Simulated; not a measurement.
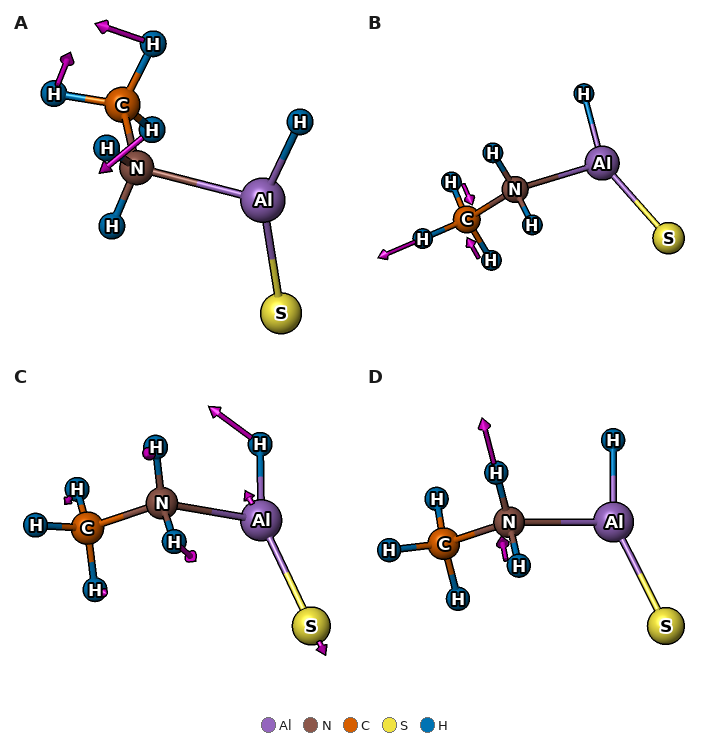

4 normal modes of one molecule or complex, as arrows. Harmonic vibrations computed with RKS PBE0-D4/def2-TZVP at a stationary point of the same level.

**Match the panels to the wavenumbers 628 cm⁻¹, 1499 cm⁻¹, 3148 cm⁻¹, 3548 cm⁻¹.**

A: 1499 cm⁻¹, H–C–H bending
B: 3148 cm⁻¹, out-of-phase stretching of 3 C–H bonds
C: 628 cm⁻¹
D: 3548 cm⁻¹, out-of-phase stretching of 2 N–H bonds

Time and hardware: the PBE0-D4/def2-TZVP vibrational analysis behind this (10 atoms in its input) took 1.7 min on 4 threads of Arm Neoverse V1. The host was shared, so the time is rough. The program was a development build.
